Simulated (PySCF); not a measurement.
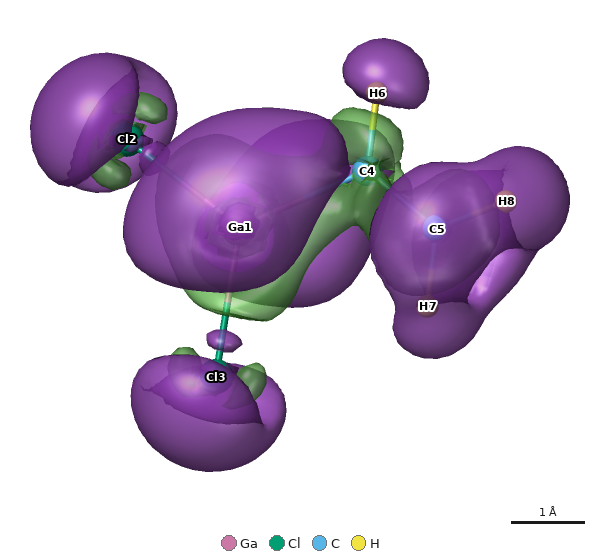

GaCl2(vinyl) (C2H3Cl2Ga). Fukui function f⁺ = ρ(N+1) − ρ(N) at fixed geometry, surfaces at ±0.01 e/Å³ (purple positive, green negative).

Method: PBE0/def2-SVP; geometry: GFN2-xTB; program: PySCF. No frequency check shows the geometry to be a minimum.

**On which atoms does the density change most on addition of an electron?**

f⁺ (Hirshfeld-condensed) is largest on Ga1 (0.40); the vertical electron affinity is −0.17 eV (the stability of the anion's solution wasn't checked; negative, but this basis has no diffuse functions, so it doesn't show that the anion is unbound). Condensed values hint at sites of nucleophilic attack but needn't mark the atom that reacts. Orbital relaxation makes it negative in places (0.15 e in all).

The PySCF run behind this (8 atoms in its input) took 5.3 min on one thread of Arm Neoverse V1. The host was shared, so the time is rough.
